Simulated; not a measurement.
# Geometry relaxation of GaH$_{3}$ClO$_{2}$ (part 2 of 2)

The same run, continued: GaH$_{3}$ClO$_{2}$, multiplicity 2; UKS PBE/def2-SVP. The input holds or restrains some coordinates. It belongs to a series of runs on one base structure; here: pulled along the bonds that form and break, towards end B.

Geometry of the input (Å):
```
Ga 0.0000  0.0000  0.0000
Cl 0.0000  0.0000  2.4900
O  1.5501  0.0000  -0.8950
H  1.8500  -0.9519  -1.0499
O  -1.5501  0.0000  -0.8950
H  -2.0598  -0.8467  -0.6865
H  0.0000  0.0000  4.1600
```

Trajectory as extended XYZ, continued
```
7
Properties=species:S:1:pos:R:3:forces:R:3 step=6 energy=-69012.68007
Ga   -0.0068   -0.3393   -0.2304   -0.0075   0.0559  -0.2542
Cl   -0.0225    0.0741    3.1802    0.0380  -0.0706   1.0390
O     1.5757    0.0358   -1.0987   -0.0765  -0.4131   0.0199
H     1.9935   -0.8437   -1.2585    0.0303   0.3823   0.0559
O    -1.5379   -0.1219   -1.2395   -0.2434  -0.4726   0.5538
H    -2.2386   -0.6279   -0.7502    0.2973   0.4565  -0.3722
H     0.0269    0.0244    4.5207   -0.0382   0.0617  -1.0422
7
Properties=species:S:1:pos:R:3:forces:R:3 step=7 energy=-69012.71890
Ga   -0.0054   -0.4179   -0.2246   -0.0037   0.0396  -0.2254
Cl   -0.0146    0.0335    3.1831    0.0277  -0.0128   0.9611
O     1.5239    0.0272   -1.1366   -0.0606  -0.1579   0.0466
H     2.0360   -0.8017   -1.2338    0.1631   0.1312   0.0294
O    -1.5176   -0.1178   -1.2210   -0.1857  -0.2661   0.3365
H    -2.2542   -0.5845   -0.7645    0.0867   0.2622  -0.1806
H     0.0221    0.0626    4.5210   -0.0274   0.0037  -0.9677
7
Properties=species:S:1:pos:R:3:forces:R:3 step=8 energy=-69012.75053
Ga   -0.0064   -0.5277   -0.2718   -0.0462  -0.0350  -0.1145
Cl   -0.0086   -0.0261    3.1402    0.0218   0.0625   1.0381
O     1.4771    0.0035   -1.2008    1.1711  -1.3012   0.0849
H     2.1817   -0.7277   -1.1273   -1.0792   1.3078  -0.0486
O    -1.5419   -0.1296   -1.1798   -0.2082  -0.1024   0.1884
H    -2.3256   -0.4919   -0.7129    0.1613   0.1415  -0.0959
H     0.0139    0.1009    4.4761   -0.0207  -0.0733  -1.0524
7
Properties=species:S:1:pos:R:3:forces:R:3 step=9 energy=-69012.84860
Ga   -0.0177   -0.6809   -0.3277    0.0022   0.0007  -0.0660
Cl    0.0028   -0.1648    3.0719    0.0018   0.2280   0.9535
O     1.4508   -0.0732   -1.2238    0.0422  -0.0645  -0.0237
H     2.2537   -0.5856   -1.0063   -0.0370   0.0678   0.0578
O    -1.5551   -0.0706   -1.0993   -0.0261  -0.0250   0.0537
H    -2.3451   -0.4292   -0.6508    0.0173   0.0373   0.0038
H     0.0009    0.2056    4.3596   -0.0003  -0.2443  -0.9790
7
Properties=species:S:1:pos:R:3:forces:R:3 step=10 energy=-69012.79143 accepted=F
Ga   -0.0215   -0.7332   -0.3629   -0.1265   0.0206   0.0167
Cl    0.0122   -0.3602    3.0584   -0.0344   0.9713   1.6923
O     1.4414   -0.1177   -1.2549    0.7239  -0.2448   0.2017
H     2.2928   -0.5027   -0.9194   -0.7100   0.2817  -0.2175
O    -1.5671   -0.0384   -1.0545    0.1464  -0.0218   0.0139
H    -2.3542   -0.3899   -0.5992   -0.0360  -0.0196   0.0449
H    -0.0133    0.3437    4.2560    0.0366  -0.9874  -1.7520
7
Properties=species:S:1:pos:R:3:forces:R:3 step=11 energy=-69012.85853
Ga   -0.0205   -0.7001   -0.3531   -0.0146  -0.0089   0.0020
Cl    0.0076   -0.2597    3.0582   -0.0055   0.3923   1.0214
O     1.4498   -0.1025   -1.2507    0.3021  -0.1559   0.0833
H     2.2734   -0.5366   -0.9340   -0.2985   0.1700  -0.0761
O    -1.5668   -0.0675   -1.0862   -0.0346  -0.0161   0.0428
H    -2.3512   -0.3990   -0.6070    0.0441   0.0265  -0.0169
H    -0.0022    0.2668    4.2963    0.0070  -0.4079  -1.0565
7
Properties=species:S:1:pos:R:3:forces:R:3 step=12 energy=-69012.87372
Ga   -0.0262   -0.7309   -0.3672   -0.0147  -0.0178   0.0296
Cl    0.0161   -0.3407    3.0491   -0.0087   0.4691   0.8918
O     1.4506   -0.1021   -1.2319    0.1061  -0.0328   0.0234
H     2.2704   -0.5112   -0.8891   -0.0972   0.0514  -0.0224
O    -1.5686   -0.0467   -1.0590   -0.0174   0.0056   0.0111
H    -2.3543   -0.3909   -0.5926    0.0216   0.0081  -0.0025
H     0.0022    0.3238    4.2143    0.0102  -0.4837  -0.9310
7
Properties=species:S:1:pos:R:3:forces:R:3 step=13 energy=-69012.88758
Ga   -0.0372   -0.7776   -0.3834   -0.0085  -0.0032   0.0220
Cl    0.0322   -0.4414    3.0386   -0.0168   0.6042   0.7999
O     1.4489   -0.0702   -1.1697    0.0405  -0.0081   0.0152
H     2.2629   -0.5032   -0.8475   -0.0320   0.0192  -0.0061
O    -1.5685   -0.0140   -1.0169   -0.0040   0.0038   0.0209
H    -2.3571   -0.3897   -0.5813    0.0032   0.0028  -0.0057
H     0.0089    0.3975    4.0838    0.0176  -0.6189  -0.8461
7
Properties=species:S:1:pos:R:3:forces:R:3 step=14 energy=-69012.85264 accepted=F
Ga   -0.0424   -0.7920   -0.3725   -0.0001  -0.0011  -0.0134
Cl    0.0415   -0.5865    3.0628   -0.0416   1.4044   1.1009
O     1.4476   -0.0443   -1.1196    0.0265  -0.0188   0.0459
H     2.2597   -0.4966   -0.8191   -0.0420   0.0235  -0.0100
O    -1.5670    0.0181   -0.9705   -0.0288  -0.0304   0.0650
H    -2.3593   -0.3915   -0.5711    0.0441   0.0300  -0.0286
H     0.0100    0.4941    3.9137    0.0419  -1.4076  -1.1598
7
Properties=species:S:1:pos:R:3:forces:R:3 step=15 energy=-69012.89779
Ga   -0.0374   -0.8021   -0.3919   -0.0098   0.0008   0.0192
Cl    0.0259   -0.4947    3.0328   -0.0114   0.6585   0.7200
O     1.4508   -0.0491   -1.1320    0.0437  -0.0110   0.0214
H     2.2639   -0.5047   -0.8393   -0.0404   0.0219  -0.0074
O    -1.5652    0.0116   -0.9708   -0.0081  -0.0047   0.0243
H    -2.3562   -0.3963   -0.5693    0.0131   0.0086  -0.0078
H     0.0084    0.4367    3.9942    0.0130  -0.6740  -0.7697
7
Properties=species:S:1:pos:R:3:forces:R:3 step=16 energy=-69012.89855
Ga   -0.0389   -0.8079   -0.3855   -0.0039  -0.0080   0.0082
Cl    0.0282   -0.5579    3.0450   -0.0159   0.8817   0.7529
O     1.4507   -0.0359   -1.1053    0.0142   0.0019   0.0221
H     2.2620   -0.5030   -0.8282   -0.0172   0.0094   0.0014
O    -1.5637    0.0262   -0.9445   -0.0065  -0.0017   0.0278
H    -2.3566   -0.3971   -0.5633    0.0119   0.0089  -0.0055
H     0.0084    0.4769    3.9054    0.0174  -0.8922  -0.8068
7
Properties=species:S:1:pos:R:3:forces:R:3 step=17 energy=-69012.91747
Ga   -0.0474   -0.8377   -0.4015   -0.0001   0.0264  -0.0030
Cl    0.0361   -0.6118    3.0297   -0.0121   0.8812   0.5905
O     1.4531   -0.0041   -1.0298   -0.0139  -0.0207   0.0361
H     2.2558   -0.5071   -0.7932   -0.0090   0.0151  -0.0024
O    -1.5663    0.0563   -0.8850    0.0097  -0.0243   0.0382
H    -2.3608   -0.4068   -0.5566    0.0125   0.0172  -0.0094
H     0.0197    0.5126    3.7602    0.0130  -0.8950  -0.6501
7
Properties=species:S:1:pos:R:3:forces:R:3 step=18 energy=-69012.91266
Ga   -0.0522   -0.8570   -0.4035   -0.0006   0.0371  -0.0053
Cl    0.0455   -0.6894    3.0307   -0.0283   1.3482   0.5784
O     1.4536    0.0249   -0.9509    0.0222  -0.0611   0.0521
H     2.2510   -0.5092   -0.7653   -0.0445   0.0491  -0.0113
O    -1.5645    0.0874   -0.8107   -0.0488  -0.0776   0.0627
H    -2.3624   -0.4125   -0.5454    0.0715   0.0640  -0.0268
H     0.0191    0.5572    3.5688    0.0285  -1.3597  -0.6499
7
Properties=species:S:1:pos:R:3:forces:R:3 step=19 energy=-69012.94949
Ga   -0.0485   -0.8685   -0.4306   -0.0037  -0.0758   0.0652
Cl    0.0320   -0.7242    3.0035   -0.0237   1.0904   0.3011
O     1.4681    0.0433   -0.8788    0.0159   0.0353   0.0094
H     2.2596   -0.5105   -0.7375   -0.0126   0.0104  -0.0024
O    -1.5647    0.1058   -0.7203   -0.0165   0.0329   0.0121
H    -2.3581   -0.4111   -0.4823    0.0154   0.0113  -0.0086
H     0.0018    0.5668    3.3697    0.0253  -1.1044  -0.3768
7
Properties=species:S:1:pos:R:3:forces:R:3 step=20 energy=-69012.95597
Ga   -0.0543   -0.9131   -0.4535    0.0190   0.1783   0.0368
Cl    0.0418   -0.7514    2.9799   -0.0433   1.2454   0.1696
O     1.4616    0.0714   -0.7609    0.1418  -0.2677   0.0352
H     2.2525   -0.5102   -0.7306   -0.2046   0.1889  -0.0034
O    -1.5499    0.1350   -0.6077   -0.1791  -0.2603   0.0596
H    -2.3566   -0.4114   -0.4806    0.2231   0.1899  -0.0361
H    -0.0049    0.5811    3.1771    0.0432  -1.2744  -0.2616
7
Properties=species:S:1:pos:R:3:forces:R:3 step=21 energy=-69012.95376
Ga   -0.0541   -0.8873   -0.4027    0.0020  -0.0260   0.0285
Cl    0.0508   -0.7943    3.0336   -0.0674   1.5655  -0.1146
O     1.4600    0.0776   -0.7415    0.0149  -0.0196   0.0256
H     2.2463   -0.4999   -0.7007    0.0050   0.0308   0.0078
O    -1.5520    0.1427   -0.5882   -0.0299  -0.0261   0.0356
H    -2.3537   -0.4013   -0.4632    0.0106   0.0402   0.0023
H    -0.0071    0.5639    2.9863    0.0649  -1.5648   0.0148
7
Properties=species:S:1:pos:R:3:forces:R:3 step=22 energy=-69012.98991
Ga   -0.0606   -0.9194   -0.4562    0.0082   0.2001   0.0571
Cl    0.0543   -0.7834    2.9767   -0.0550   1.1517  -0.2037
O     1.4621    0.0872   -0.6457   -0.0753  -0.1417   0.0273
H     2.2505   -0.4904   -0.6483   -0.0238   0.0511   0.0003
O    -1.5499    0.1536   -0.4882    0.0394  -0.1682   0.0252
H    -2.3581   -0.3935   -0.4219    0.0565   0.0749  -0.0032
H    -0.0082    0.5471    2.8073    0.0500  -1.1679   0.0970
7
Properties=species:S:1:pos:R:3:forces:R:3 step=23 energy=-69012.98865
Ga   -0.0585   -0.9046   -0.4394    0.0067  -0.0854   0.0526
Cl    0.0573   -0.7874    2.9941   -0.0872   1.3224  -0.4646
O     1.4599    0.0928   -0.5998    0.0926  -0.0193   0.0104
H     2.2475   -0.4851   -0.6282   -0.0254   0.0566   0.0063
O    -1.5394    0.1612   -0.4311   -0.0768  -0.0037   0.0293
H    -2.3492   -0.3837   -0.3893    0.0125   0.0494   0.0072
H    -0.0275    0.5082    2.6173    0.0776  -1.3201   0.3587
7
Properties=species:S:1:pos:R:3:forces:R:3 step=24 energy=-69013.01380
Ga   -0.0666   -0.9369   -0.4790   -0.0109  -0.0117   0.0703
Cl    0.0528   -0.7683    2.9521   -0.0346   0.9450  -0.4235
O     1.4467    0.0845   -0.5230    0.0431   0.0163   0.0103
H     2.2626   -0.4499   -0.5756   -0.0784  -0.0031   0.0038
O    -1.5358    0.1447   -0.3666   -0.0259   0.0157   0.0113
H    -2.3749   -0.3554   -0.3675    0.0811  -0.0074   0.0050
H     0.0054    0.4827    2.4834    0.0255  -0.9549   0.3227
```

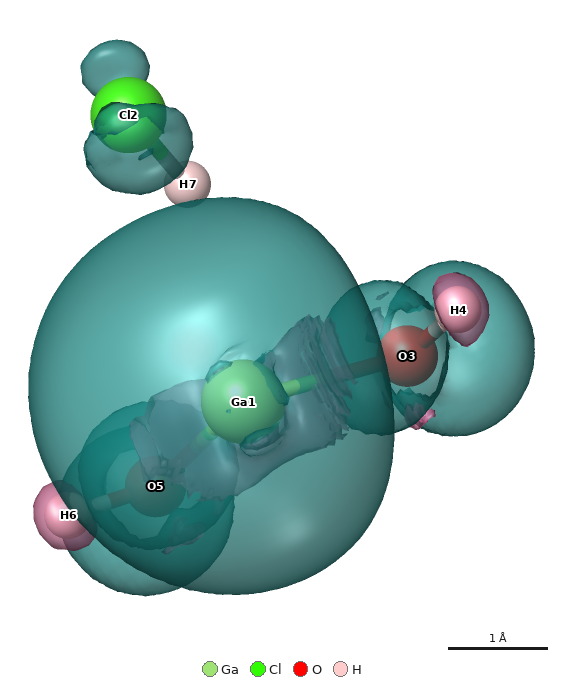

Fig. 1: Isosurfaces of the spin density (α minus β) at +0.004 (teal) and −0.004 e/Å³ (pink), seen at a tilt. The unpaired spin (1 electron) lies mostly on Ga1 (about 0.6), O3 (about 0.2) and O5 (about 0.2), in electrons by Hirshfeld's partition.

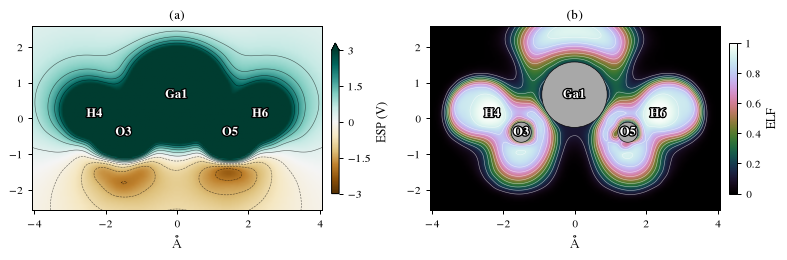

Fig. 2: (a) electrostatic potential; (b) electron localisation function on the plane of atoms Ga1, O3 and H4. Grey discs, where drawn, cover atomic cores. The section cuts through Ga, O and H sites. Ga–O (1.83 Å): the ELF peaks at about 0.85 in the valence shell of O, 0.6 Å from its nucleus, and is about 0.25 at the midpoint. O–H (0.98 Å): the ELF climbs to about 1 towards the hydrogen, as it does in any bond to H (a covalent bond by its length).

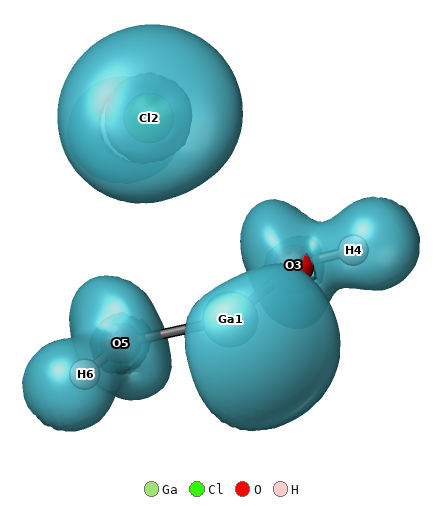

Fig. 3: Isosurface of the electron localisation function at 0.75 (cyan), seen at a tilt. Core shells and regions of very low density are left out. Values along some short contacts: Ga1···Cl2 (3.44 Å): the ELF is only about 0.05 between them (a non-bonded, intermolecular contact). Ga–O (1.83 Å): the ELF peaks at about 0.85 in the valence shell of O, 0.6 Å from its nucleus, and is about 0.25 at the midpoint.

Summary

- outcome: converged under the restraints of the input
- total energy: −69013.0138 eV
- mean-field energy: −69013.0138 eV
- ⟨S²⟩: 0.752
- largest force (length of the vector) at the end, held atoms and coordinates included: 1.036 eV/Å
- wall time: 32 s (CPU time 1.9 min)
- peak memory: 0.17 GiB

Hardware used: 4 threads of Arm Neoverse V2. The host was shared with other jobs. The program was a development build.
